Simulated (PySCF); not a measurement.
## NMR shielding calculation of Si4H10

System: Si4H10, SMILES [SiH3][SiH]([SiH3])[SiH3].
Method: GIAO PBE0/pcSseg-1 NMR shielding, non-relativistic, gas phase (PySCF 2.14.0).

The geometry comes from this level: GFN2-xTB, MD frame at 800 fs, 600 K. It belongs to a series of runs on one base structure; here: MD frame at 800 fs, 600 K. Figures and captions count atoms from 1; the log counts them from 0 in places.

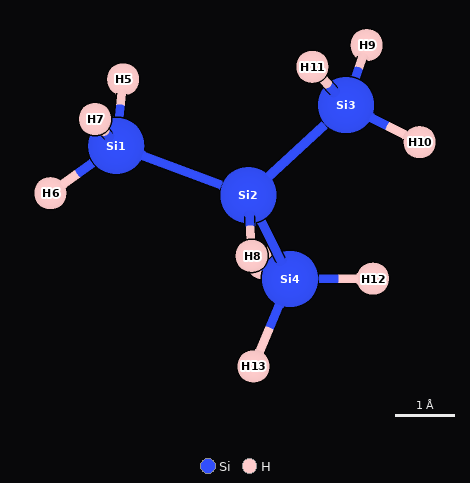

Figure 1. The input geometry (ball-and-stick view, seen at a tilt; atoms are numbered from 1 in the order of the input). Bond lengths as drawn: H–Si 1.40 to 1.64 Å and Si–Si 2.34 to 2.46 Å.

Input
```
{"job": {"kind": "nmr", "xc": "PBE0", "basis": "pcSseg-1", "pop": false}, "charge": 0, "multiplicity": 1}
Si    -0.169500     0.622400    -2.252700
Si     0.499700     0.088000     0.055000
Si     2.352000    -1.301000     0.370100
Si    -1.341400    -0.715500     1.323000
H     -0.142200    -0.617300    -3.009100
H     -1.368900     1.369400    -2.627600
H      0.900100     1.425600    -2.676300
H      0.787700     1.354900     0.907800
H      2.329100    -2.676500    -0.148300
H      2.695500    -1.455400     1.771700
H      3.386400    -0.540000    -0.354200
H     -1.019300    -1.681700     2.359600
H     -2.271800     0.529000     1.848900
H     -2.410200    -1.536500     0.639700
```

The first line tells a small driver script what to run in PySCF; the rest is the geometry in Å.

Launched with:
```bash
OMP_NUM_THREADS=1 python <driver script> task.json out
```

Log
```
coarse grid: 12696 points
cycle   1  E = -1163.3714809923  dE = -3.943e-01  |g| = 1.664e-01  |ddm| = 3.177e+00
cycle   2  E = -1163.3758507472  dE = -4.370e-03  |g| = 1.033e-01  |ddm| = 3.496e-01
cycle   3  E = -1163.3788280061  dE = -2.977e-03  |g| = 2.720e-02  |ddm| = 1.845e-01
cycle   4  E = -1163.3791040243  dE = -2.760e-04  |g| = 5.918e-03  |ddm| = 4.845e-02
cycle   5  E = -1163.3791132319  dE = -9.208e-06  |g| = 1.150e-03  |ddm| = 9.842e-03
final grid: 101424 points
cycle   6  E = -1163.3987281351  dE = -9.009e-06  |g| = 2.513e-03  |ddm| = 1.145e-02
cycle   7  E = -1163.3987283975  dE = -2.624e-07  |g| = 1.698e-03  |ddm| = 4.859e-03
cycle   8  E = -1163.3987291335  dE = -7.361e-07  |g| = 2.427e-04  |ddm| = 2.657e-03
cycle   9  E = -1163.3987291568  dE = -2.328e-08  |g| = 3.864e-05  |ddm| = 4.337e-04
cycle  10  E = -1163.3987291572  dE = -3.599e-10  |g| = 9.726e-06  |ddm| = 6.120e-05
```

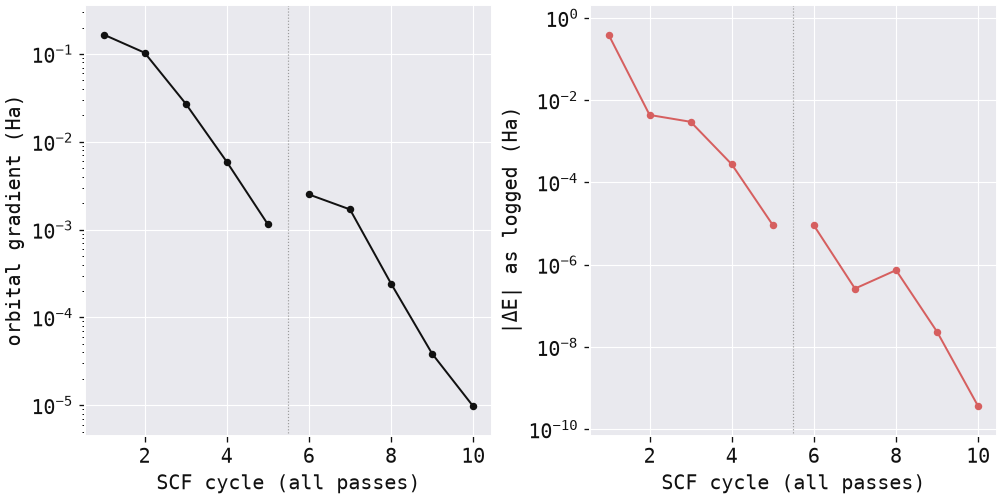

Figure 2. Convergence of the self-consistent field: orbital gradient and size of the energy change against the SCF cycle. The dotted line marks the change from a coarse to the final integration grid. The first 5 cycles use a coarse grid, the final grid takes over at cycle 6, and the field converges after 10 cycles in all.

```
converged SCF energy = -1163.3987291572

GIAO shielding tensors (ppm)
atom      isotropic    diamagn.    paramagn.     s11        s22        s33       span
  0 Si     457.293     879.833    -422.540    417.022    456.686    498.170     81.148
  1 Si     477.533     881.529    -403.996    453.167    488.344    491.088     37.921
  2 Si     458.203     879.772    -421.569    412.733    474.330    487.546     74.813
  3 Si     448.494     879.202    -430.708    418.155    422.948    504.379     86.224
  4 H       28.365      29.365      -1.000     24.487     26.665     33.942      9.455
  5 H       28.034      28.958      -0.924     24.586     25.597     33.918      9.333
  6 H       28.730      30.094      -1.364     24.480     26.957     34.755     10.275
  7 H       27.177      29.621      -2.443     23.979     24.758     32.795      8.816
  8 H       28.058      28.799      -0.741     24.785     25.791     33.598      8.812
  9 H       28.159      29.047      -0.889     24.466     25.996     34.014      9.548
 10 H       27.673      28.545      -0.871     23.611     25.873     33.537      9.927
 11 H       28.026      29.356      -1.329     24.123     26.160     33.796      9.672
 12 H       25.872      26.751      -0.879     22.637     23.655     31.325      8.689
 13 H       27.434      28.854      -1.420     24.320     25.574     32.408      8.088
```

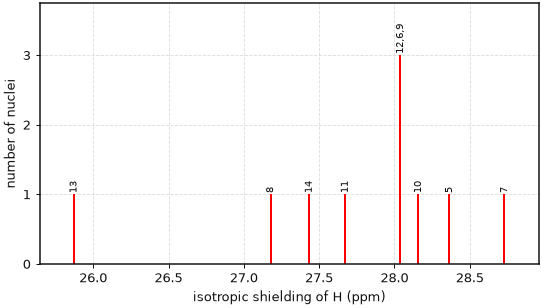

Figure 3. Isotropic shieldings of the hydrogen nuclei in this fixed geometry, labelled by atom number; shielding grows to the right, so chemical shift grows to the left. The least shielded is H13 (25.9 ppm), the most shielded H7 (28.7 ppm).

Key numbers

- outcome: converged
- total energy: −1163.398729 hartree
- HOMO: −7.97 eV
- LUMO: −1.05 eV
- dipole moment: 1.00 D
- isotropic shielding, Si: 448.5 to 477.5 ppm
- isotropic shielding, H: 25.9 to 28.7 ppm
- hardware: 1 CPU thread, shared host
- wall time: 32 s
- peak memory: 0.74 GiB

Hardware used: one thread of Intel Xeon at 2.5 GHz. The machine was shared with other jobs.
